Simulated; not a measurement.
The calculation's input:

```
crystal:
  periodic: [false, false, false]
  atoms:
    - {symbol: C, position_ang: [-1.556636, -1.126747, -1.383486]}
    - {symbol: Cl, position_ang: [-3.006391, -1.632280, -0.463409]}
    - {symbol: Cl, position_ang: [-1.082844, 1.183148, 0.695063]}
    - {symbol: Si, position_ang: [-0.372355, 0.164037, -1.161257]}
    - {symbol: H, position_ang: [-1.438317, -1.796860, -2.247745]}
basis:
  gaussian: {orbitals: def2-TZVPD}
total_charge: -1
output: {forces: true, orbitals: {seedname: orbitals}}
hamiltonian: {xc: pbe0}
```

Launched as:

```sh
dft run input.yaml --threads 1 --pin off --max-ram 2610MiB --events-out events.jsonl --progress --plain --runs-dir runs
```

Geometry: r2SCAN-D4/def2-SVPD.

Method: isolated molecule in a Gaussian basis; Kohn-Sham density functional theory, functional PBE0.

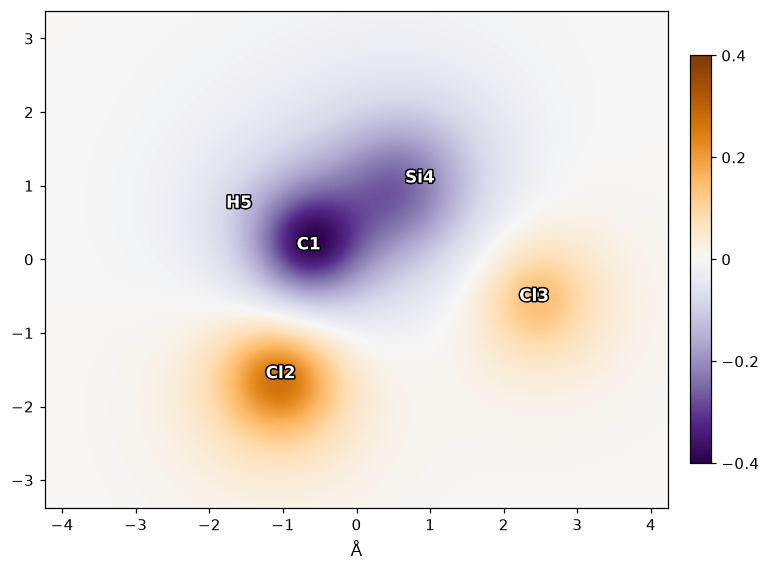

CHCl2Si (SMILES Cl/C=[Si-]\Cl) (charge −1). The HOMO on a plane 0.8 Å above the molecular plane (values in Å⁻³ᐟ²; the overall sign is arbitrary).

**Where does this orbital lie, and at what energy?**

It lies mainly on C1 (about 40 %), Si4 (about 35 %) and Cl2 (about 15 %); it changes sign across the molecular plane (π type); π-bonding across C1–Si4; π-antibonding (a node) across C1–Cl2. Its energy is −1.16 eV.

Timing: the run behind this (5 atoms in its input) took 5.7 s on one thread of Intel Xeon 6975P-C (Granite Rapids). The host was shared, and the program was a development build.
